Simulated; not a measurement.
## Molecular dynamics, with input and output: GeH4ClOF (part 1 of 3)

GeH4ClOF, computed with RKS BHLYP-D4/def2-SVP.

It belongs to a series of runs on one base structure; here: dynamics from the highest image of the converged band. Figures and captions count atoms from 1; the log counts them from 0 in places.

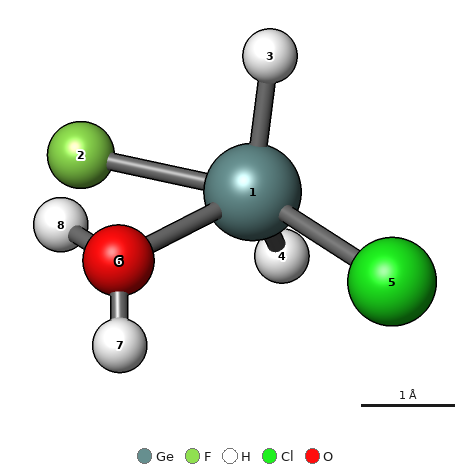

Figure 1. The starting structure (ball-and-stick view, seen at a tilt; atoms are numbered from 1 in the order of the input). Sticks mark near contacts. Bond lengths as drawn: Cl–Ge 2.21 Å, F–Ge 2.05 Å, Ge–H 1.51 Å, Ge–O 1.92 Å and H–O 0.96 to 1.10 Å.

**Input file**
```yaml
crystal:
  periodic: [false, false, false]
  atoms:
    - { symbol: Ge, position_ang: [0.085028, -0.241421, -0.130706] }
    - { symbol: F, position_ang: [0.743808, 0.192371, 1.75748] }
    - { symbol: H, position_ang: [1.381157, 0.279033, -0.704274] }
    - { symbol: H, position_ang: [-1.146136, 0.57727, 0.194476] }
    - { symbol: Cl, position_ang: [-0.713705, -1.479333, -1.783185] }
    - { symbol: O, position_ang: [0.387553, -1.791425, 0.958187] }
    - { symbol: H, position_ang: [-0.272294, -2.482071, 1.02547] }
    - { symbol: H, position_ang: [0.59279, -1.055723, 1.744951] }
basis:
  gaussian: { orbitals: def2-SVP }
hamiltonian:
  xc: { name: BHLYP }
  dispersion: d4
md:
  timestep: 0.5
  n_steps: 200
  ensemble: nve
  temperature: 100.0
  initial_velocities: maxwell_boltzmann
  seed: 5612
```

Machine: 2 threads of Arm Neoverse N1, 24 GiB of memory available, shared host.

Run as:
```bash
dft run input.yaml --threads 2 --pin off --max-ram 3072MiB --backend cpu --events-out ev --progress --plain --runs-dir out
```

**Output**
```
Engine: dft, aarch64-unknown-linux-gnu
Functional definition: BHLYP
  parameter a = 0.5
  exchange = (1 - a)*b88_x + a*exact_x
  correlation = lyp_c
1007 factors; integrals over basis functions are off by at most 3.7e-4 eV
mean field evaluation 1: about -73850.3253 eV, gradient 4.5e1 eV
mean field evaluation 2: about -73850.0117 eV, gradient 4.9e1 eV
mean field evaluation 4: about -73853.6437 eV, gradient 7.9e-1 eV
mean field evaluation 8: about -73853.6735 eV, gradient 4.0e-2 eV
mean field -73853.67348885 eV, -2714.0724408972 hartree, gradient 1.0e-5 eV, S^2 0.000000; 0 other end points of the search recorded, 0 dependent functions left out
the calculation of the forces begins
reference -73853.67363703 eV, -2714.0724463428 hartree; 35, 35 occupied and 63, 63 virtual orbitals, 1007 factors
md step     0: t =     0.00 fs  T =   100.0 K  F+E_penalty+E_count = -73853.86779695 eV  E_kin = 0.077556 eV  conserved = -73853.79024095 eV  (26 SCF iters)
these checks for a lower state are left out or cut short: starts, cluster_reference, orbital_swaps, neighbouring_geometries, increment
1007 factors; integrals over basis functions are off by at most 3.8e-4 eV
mean field evaluation 16: about -73853.6427 eV, gradient 6.9e-1 eV
mean field -73853.67213842 eV, -2714.0723912701 hartree, gradient 1.1e-5 eV, S^2 0.000000; 0 other end points of the search recorded, 0 dependent functions left out
the calculation of the forces begins
reference -73853.67228661 eV, -2714.0723967159 hartree; 35, 35 occupied and 63, 63 virtual orbitals, 1007 factors
md step     1: t =     0.50 fs  T =    98.3 K  F+E_penalty+E_count = -73853.86645245 eV  E_kin = 0.076229 eV  conserved = -73853.79022298 eV  (26 SCF iters)
[... from here on the SCF iterations and repeated set-up lines of each step are left out, up to the last step ...]
md step     2: t =     1.00 fs  T =    93.6 K  F+E_penalty+E_count = -73853.86278889 eV  E_kin = 0.072615 eV  conserved = -73853.79017352 eV  (26 SCF iters)
md step     3: t =     1.50 fs  T =    87.0 K  F+E_penalty+E_count = -73853.85758198 eV  E_kin = 0.067473 eV  conserved = -73853.79010928 eV  (25 SCF iters)
md step     4: t =     2.00 fs  T =    79.7 K  F+E_penalty+E_count = -73853.85184142 eV  E_kin = 0.061792 eV  conserved = -73853.79004958 eV  (25 SCF iters)
md step     5: t =     2.50 fs  T =    72.8 K  F+E_penalty+E_count = -73853.84650745 eV  E_kin = 0.056498 eV  conserved = -73853.79000957 eV  (26 SCF iters)
md step     6: t =     3.00 fs  T =    67.3 K  F+E_penalty+E_count = -73853.84221247 eV  E_kin = 0.052217 eV  conserved = -73853.78999574 eV  (26 SCF iters)
md step     7: t =     3.50 fs  T =    63.4 K  F+E_penalty+E_count = -73853.83917994 eV  E_kin = 0.049175 eV  conserved = -73853.79000461 eV  (25 SCF iters)
md step     8: t =     4.00 fs  T =    60.9 K  F+E_penalty+E_count = -73853.83727894 eV  E_kin = 0.047253 eV  conserved = -73853.79002547 eV  (25 SCF iters)
md step     9: t =     4.50 fs  T =    59.5 K  F+E_penalty+E_count = -73853.83619143 eV  E_kin = 0.046146 eV  conserved = -73853.79004592 eV  (25 SCF iters)
md step    10: t =     5.00 fs  T =    58.7 K  F+E_penalty+E_count = -73853.83560065 eV  E_kin = 0.045542 eV  conserved = -73853.79005909 eV  (25 SCF iters)
md step    11: t =     5.50 fs  T =    58.3 K  F+E_penalty+E_count = -73853.83529563 eV  E_kin = 0.045229 eV  conserved = -73853.79006706 eV  (25 SCF iters)
md step    12: t =     6.00 fs  T =    58.1 K  F+E_penalty+E_count = -73853.83513816 eV  E_kin = 0.045060 eV  conserved = -73853.79007816 eV  (25 SCF iters)
md step    13: t =     6.50 fs  T =    57.8 K  F+E_penalty+E_count = -73853.83493529 eV  E_kin = 0.044836 eV  conserved = -73853.79009952 eV  (25 SCF iters)
md step    14: t =     7.00 fs  T =    57.0 K  F+E_penalty+E_count = -73853.83433737 eV  E_kin = 0.044208 eV  conserved = -73853.79012887 eV  (25 SCF iters)
md step    15: t =     7.50 fs  T =    55.1 K  F+E_penalty+E_count = -73853.83287773 eV  E_kin = 0.042724 eV  conserved = -73853.79015372 eV  (25 SCF iters)
md step    16: t =     8.00 fs  T =    51.6 K  F+E_penalty+E_count = -73853.83016483 eV  E_kin = 0.040006 eV  conserved = -73853.79015878 eV  (25 SCF iters)
md step    17: t =     8.50 fs  T =    46.4 K  F+E_penalty+E_count = -73853.82611843 eV  E_kin = 0.035983 eV  conserved = -73853.79013522 eV  (25 SCF iters)
md step    18: t =     9.00 fs  T =    40.0 K  F+E_penalty+E_count = -73853.82110453 eV  E_kin = 0.031018 eV  conserved = -73853.79008664 eV  (25 SCF iters)
md step    19: t =     9.50 fs  T =    33.3 K  F+E_penalty+E_count = -73853.81588128 eV  E_kin = 0.025854 eV  conserved = -73853.79002736 eV  (25 SCF iters)
md step    20: t =    10.00 fs  T =    27.6 K  F+E_penalty+E_count = -73853.81137684 eV  E_kin = 0.021401 eV  conserved = -73853.78997607 eV  (26 SCF iters)
md step    21: t =    10.50 fs  T =    23.8 K  F+E_penalty+E_count = -73853.80839674 eV  E_kin = 0.018448 eV  conserved = -73853.78994833 eV  (24 SCF iters)
md step    22: t =    11.00 fs  T =    22.5 K  F+E_penalty+E_count = -73853.80737869 eV  E_kin = 0.017428 eV  conserved = -73853.78995103 eV  (24 SCF iters)
md step    23: t =    11.50 fs  T =    23.6 K  F+E_penalty+E_count = -73853.80828376 eV  E_kin = 0.018303 eV  conserved = -73853.78998039 eV  (25 SCF iters)
md step    24: t =    12.00 fs  T =    26.6 K  F+E_penalty+E_count = -73853.81065646 eV  E_kin = 0.020633 eV  conserved = -73853.79002358 eV  (25 SCF iters)
md step    25: t =    12.50 fs  T =    30.6 K  F+E_penalty+E_count = -73853.81382430 eV  E_kin = 0.023760 eV  conserved = -73853.79006457 eV  (25 SCF iters)
md step    26: t =    13.00 fs  T =    34.9 K  F+E_penalty+E_count = -73853.81714853 eV  E_kin = 0.027057 eV  conserved = -73853.79009119 eV  (25 SCF iters)
md step    27: t =    13.50 fs  T =    38.8 K  F+E_penalty+E_count = -73853.82021201 eV  E_kin = 0.030111 eV  conserved = -73853.79010107 eV  (25 SCF iters)
md step    28: t =    14.00 fs  T =    42.2 K  F+E_penalty+E_count = -73853.82285540 eV  E_kin = 0.032753 eV  conserved = -73853.79010194 eV  (24 SCF iters)
md step    29: t =    14.50 fs  T =    45.1 K  F+E_penalty+E_count = -73853.82505957 eV  E_kin = 0.034954 eV  conserved = -73853.79010513 eV  (25 SCF iters)
md step    30: t =    15.00 fs  T =    47.3 K  F+E_penalty+E_count = -73853.82677570 eV  E_kin = 0.036660 eV  conserved = -73853.79011563 eV  (25 SCF iters)
md step    31: t =    15.50 fs  T =    48.6 K  F+E_penalty+E_count = -73853.82784845 eV  E_kin = 0.037721 eV  conserved = -73853.79012746 eV  (25 SCF iters)
md step    32: t =    16.00 fs  T =    49.0 K  F+E_penalty+E_count = -73853.82810719 eV  E_kin = 0.037980 eV  conserved = -73853.79012711 eV  (25 SCF iters)
md step    33: t =    16.50 fs  T =    48.3 K  F+E_penalty+E_count = -73853.82756918 eV  E_kin = 0.037465 eV  conserved = -73853.79010370 eV  (25 SCF iters)
md step    34: t =    17.00 fs  T =    47.1 K  F+E_penalty+E_count = -73853.82660415 eV  E_kin = 0.036547 eV  conserved = -73853.79005742 eV  (25 SCF iters)
md step    35: t =    17.50 fs  T =    46.3 K  F+E_penalty+E_count = -73853.82593097 eV  E_kin = 0.035930 eV  conserved = -73853.79000119 eV  (25 SCF iters)
md step    36: t =    18.00 fs  T =    47.0 K  F+E_penalty+E_count = -73853.82642123 eV  E_kin = 0.036466 eV  conserved = -73853.78995481 eV  (25 SCF iters)
md step    37: t =    18.50 fs  T =    50.1 K  F+E_penalty+E_count = -73853.82879411 eV  E_kin = 0.038858 eV  conserved = -73853.78993643 eV  (25 SCF iters)
md step    38: t =    19.00 fs  T =    55.9 K  F+E_penalty+E_count = -73853.83333415 eV  E_kin = 0.043379 eV  conserved = -73853.78995539 eV  (25 SCF iters)
md step    39: t =    19.50 fs  T =    64.1 K  F+E_penalty+E_count = -73853.83974568 eV  E_kin = 0.049737 eV  conserved = -73853.79000886 eV  (25 SCF iters)
md step    40: t =    20.00 fs  T =    73.6 K  F+E_penalty+E_count = -73853.84719891 eV  E_kin = 0.057116 eV  conserved = -73853.79008276 eV  (32 SCF iters)
md step    41: t =    20.50 fs  T =    83.0 K  F+E_penalty+E_count = -73853.85455347 eV  E_kin = 0.064397 eV  conserved = -73853.79015648 eV  (26 SCF iters)
md step    42: t =    21.00 fs  T =    90.9 K  F+E_penalty+E_count = -73853.86068458 eV  E_kin = 0.070475 eV  conserved = -73853.79020989 eV  (32 SCF iters)
md step    43: t =    21.50 fs  T =    96.1 K  F+E_penalty+E_count = -73853.86479944 eV  E_kin = 0.074569 eV  conserved = -73853.79023051 eV  (32 SCF iters)
md step    44: t =    22.00 fs  T =    98.5 K  F+E_penalty+E_count = -73853.86663250 eV  E_kin = 0.076415 eV  conserved = -73853.79021711 eV  (32 SCF iters)
md step    45: t =    22.50 fs  T =    98.4 K  F+E_penalty+E_count = -73853.86646083 eV  E_kin = 0.076282 eV  conserved = -73853.79017855 eV  (32 SCF iters)
md step    46: t =    23.00 fs  T =    96.5 K  F+E_penalty+E_count = -73853.86496291 eV  E_kin = 0.074836 eV  conserved = -73853.79012729 eV  (32 SCF iters)
md step    47: t =    23.50 fs  T =    94.0 K  F+E_penalty+E_count = -73853.86301330 eV  E_kin = 0.072938 eV  conserved = -73853.79007483 eV  (32 SCF iters)
md step    48: t =    24.00 fs  T =    92.1 K  F+E_penalty+E_count = -73853.86149374 eV  E_kin = 0.071464 eV  conserved = -73853.79003005 eV  (25 SCF iters)
md step    49: t =    24.50 fs  T =    91.7 K  F+E_penalty+E_count = -73853.86114179 eV  E_kin = 0.071140 eV  conserved = -73853.79000186 eV  (25 SCF iters)
md step    50: t =    25.00 fs  T =    93.4 K  F+E_penalty+E_count = -73853.86240893 eV  E_kin = 0.072410 eV  conserved = -73853.78999935 eV  (24 SCF iters)
md step    51: t =    25.50 fs  T =    97.1 K  F+E_penalty+E_count = -73853.86533213 eV  E_kin = 0.075306 eV  conserved = -73853.79002629 eV  (24 SCF iters)
md step    52: t =    26.00 fs  T =   102.4 K  F+E_penalty+E_count = -73853.86948849 eV  E_kin = 0.079412 eV  conserved = -73853.79007612 eV  (24 SCF iters)
md step    53: t =    26.50 fs  T =   108.3 K  F+E_penalty+E_count = -73853.87410063 eV  E_kin = 0.083967 eV  conserved = -73853.79013322 eV  (25 SCF iters)
md step    54: t =    27.00 fs  T =   113.6 K  F+E_penalty+E_count = -73853.87827586 eV  E_kin = 0.088096 eV  conserved = -73853.79017956 eV  (25 SCF iters)
md step    55: t =    27.50 fs  T =   117.4 K  F+E_penalty+E_count = -73853.88127982 eV  E_kin = 0.091077 eV  conserved = -73853.79020322 eV  (25 SCF iters)
md step    56: t =    28.00 fs  T =   119.3 K  F+E_penalty+E_count = -73853.88273188 eV  E_kin = 0.092533 eV  conserved = -73853.79019925 eV  (25 SCF iters)
md step    57: t =    28.50 fs  T =   119.3 K  F+E_penalty+E_count = -73853.88268332 eV  E_kin = 0.092513 eV  conserved = -73853.79017059 eV  (25 SCF iters)
md step    58: t =    29.00 fs  T =   117.9 K  F+E_penalty+E_count = -73853.88158616 eV  E_kin = 0.091463 eV  conserved = -73853.79012335 eV  (24 SCF iters)
md step    59: t =    29.50 fs  T =   116.2 K  F+E_penalty+E_count = -73853.88019258 eV  E_kin = 0.090125 eV  conserved = -73853.79006770 eV  (25 SCF iters)
md step    60: t =    30.00 fs  T =   115.2 K  F+E_penalty+E_count = -73853.87938840 eV  E_kin = 0.089370 eV  conserved = -73853.79001802 eV  (25 SCF iters)
md step    61: t =    30.50 fs  T =   116.0 K  F+E_penalty+E_count = -73853.87995977 eV  E_kin = 0.089968 eV  conserved = -73853.78999154 eV  (27 SCF iters)
md step    62: t =    31.00 fs  T =   119.0 K  F+E_penalty+E_count = -73853.88232260 eV  E_kin = 0.092320 eV  conserved = -73853.79000247 eV  (25 SCF iters)
md step    63: t =    31.50 fs  T =   124.1 K  F+E_penalty+E_count = -73853.88631206 eV  E_kin = 0.096260 eV  conserved = -73853.79005202 eV  (25 SCF iters)
md step    64: t =    32.00 fs  T =   130.3 K  F+E_penalty+E_count = -73853.89117561 eV  E_kin = 0.101053 eV  conserved = -73853.79012248 eV  (25 SCF iters)
md step    65: t =    32.50 fs  T =   136.3 K  F+E_penalty+E_count = -73853.89585859 eV  E_kin = 0.105678 eV  conserved = -73853.79018073 eV  (25 SCF iters)
md step    66: t =    33.00 fs  T =   141.0 K  F+E_penalty+E_count = -73853.89951877 eV  E_kin = 0.109326 eV  conserved = -73853.79019269 eV  (25 SCF iters)
md step    67: t =    33.50 fs  T =   144.3 K  F+E_penalty+E_count = -73853.90203007 eV  E_kin = 0.111884 eV  conserved = -73853.79014633 eV  (25 SCF iters)
md step    68: t =    34.00 fs  T =   147.1 K  F+E_penalty+E_count = -73853.90414895 eV  E_kin = 0.114085 eV  conserved = -73853.79006440 eV  (26 SCF iters)
md step    69: t =    34.50 fs  T =   151.1 K  F+E_penalty+E_count = -73853.90715363 eV  E_kin = 0.117157 eV  conserved = -73853.78999632 eV  (25 SCF iters)
md step    70: t =    35.00 fs  T =   157.4 K  F+E_penalty+E_count = -73853.91208414 eV  E_kin = 0.122094 eV  conserved = -73853.78999002 eV  (25 SCF iters)
md step    71: t =    35.50 fs  T =   166.3 K  F+E_penalty+E_count = -73853.91901954 eV  E_kin = 0.128960 eV  conserved = -73853.79005917 eV  (25 SCF iters)
md step    72: t =    36.00 fs  T =   176.3 K  F+E_penalty+E_count = -73853.92687271 eV  E_kin = 0.136699 eV  conserved = -73853.79017366 eV  (25 SCF iters)
md step    73: t =    36.50 fs  T =   185.1 K  F+E_penalty+E_count = -73853.93385426 eV  E_kin = 0.143577 eV  conserved = -73853.79027695 eV  (25 SCF iters)
md step    74: t =    37.00 fs  T =   190.8 K  F+E_penalty+E_count = -73853.93833283 eV  E_kin = 0.148013 eV  conserved = -73853.79032006 eV  (25 SCF iters)
md step    75: t =    37.50 fs  T =   192.5 K  F+E_penalty+E_count = -73853.93960150 eV  E_kin = 0.149318 eV  conserved = -73853.79028310 eV  (25 SCF iters)
md step    76: t =    38.00 fs  T =   190.9 K  F+E_penalty+E_count = -73853.93819845 eV  E_kin = 0.148018 eV  conserved = -73853.79018036 eV  (25 SCF iters)
md step    77: t =    38.50 fs  T =   187.8 K  F+E_penalty+E_count = -73853.93569939 eV  E_kin = 0.145650 eV  conserved = -73853.79004987 eV  (25 SCF iters)
md step    78: t =    39.00 fs  T =   185.9 K  F+E_penalty+E_count = -73853.93413140 eV  E_kin = 0.144194 eV  conserved = -73853.78993722 eV  (25 SCF iters)
md step    79: t =    39.50 fs  T =   187.5 K  F+E_penalty+E_count = -73853.93525845 eV  E_kin = 0.145379 eV  conserved = -73853.78987909 eV  (25 SCF iters)
md step    80: t =    40.00 fs  T =   193.5 K  F+E_penalty+E_count = -73853.93999324 eV  E_kin = 0.150100 eV  conserved = -73853.78989347 eV  (25 SCF iters)
md step    81: t =    40.50 fs  T =   203.9 K  F+E_penalty+E_count = -73853.94811369 eV  E_kin = 0.158139 eV  conserved = -73853.78997438 eV  (25 SCF iters)
md step    82: t =    41.00 fs  T =   217.0 K  F+E_penalty+E_count = -73853.95835849 eV  E_kin = 0.168263 eV  conserved = -73853.79009550 eV  (25 SCF iters)
md step    83: t =    41.50 fs  T =   230.3 K  F+E_penalty+E_count = -73853.96885593 eV  E_kin = 0.178639 eV  conserved = -73853.79021657 eV  (27 SCF iters)
md step    84: t =    42.00 fs  T =   241.7 K  F+E_penalty+E_count = -73853.97776856 eV  E_kin = 0.187475 eV  conserved = -73853.79029327 eV  (32 SCF iters)
md step    85: t =    42.50 fs  T =   249.7 K  F+E_penalty+E_count = -73853.98398092 eV  E_kin = 0.193688 eV  conserved = -73853.79029284 eV  (32 SCF iters)
md step    86: t =    43.00 fs  T =   254.5 K  F+E_penalty+E_count = -73853.98759038 eV  E_kin = 0.197378 eV  conserved = -73853.79021190 eV  (32 SCF iters)
md step    87: t =    43.50 fs  T =   257.7 K  F+E_penalty+E_count = -73853.98992240 eV  E_kin = 0.199833 eV  conserved = -73853.79008988 eV  (32 SCF iters)
md step    88: t =    44.00 fs  T =   261.6 K  F+E_penalty+E_count = -73853.99289644 eV  E_kin = 0.202899 eV  conserved = -73853.78999715 eV  (25 SCF iters)
md step    89: t =    44.50 fs  T =   268.1 K  F+E_penalty+E_count = -73853.99794158 eV  E_kin = 0.207946 eV  conserved = -73853.78999562 eV  (25 SCF iters)
```

Time and hardware: the BHLYP-D4/def2-SVP dynamics run behind this (8 atoms in its input) took 14 min on 2 threads of Arm Neoverse N1. The machine was shared, and the program was a development build.
